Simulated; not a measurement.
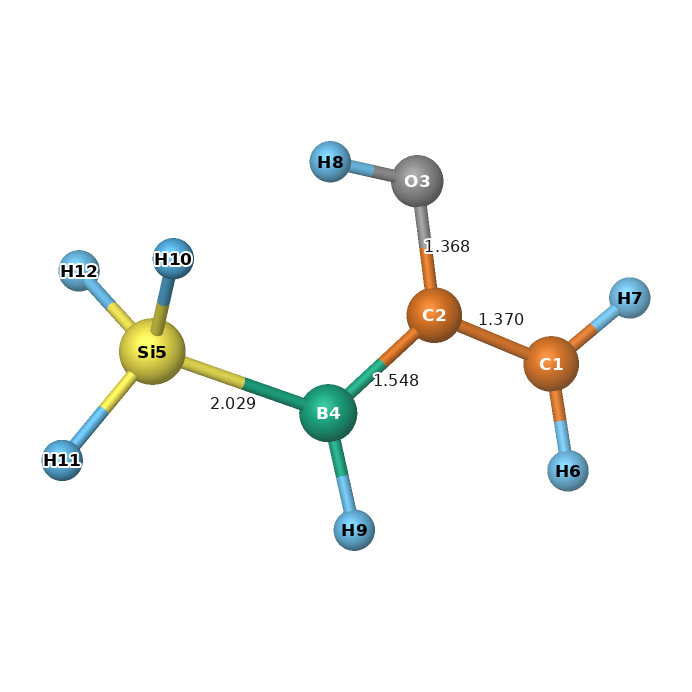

Bond lengths are marked in Å; every bond is drawn as one stick. The computed structure is the end point of a PBE-D4/def2-SVP optimisation. No frequency run is at hand to confirm it as a minimum.

Q: Assign a bond order to each marked bond.

A: C1–C2 double; C2–O3 single; C2–B4 single; B4–Si5 single.

Q: Write the SMILES.

A: C=C(O)B[SiH3]

Cost: the calculation behind this (12 atoms in its input) took 9.5 s of wall time on 4 threads of Arm Neoverse V1. The host was shared, and the program was a development build.
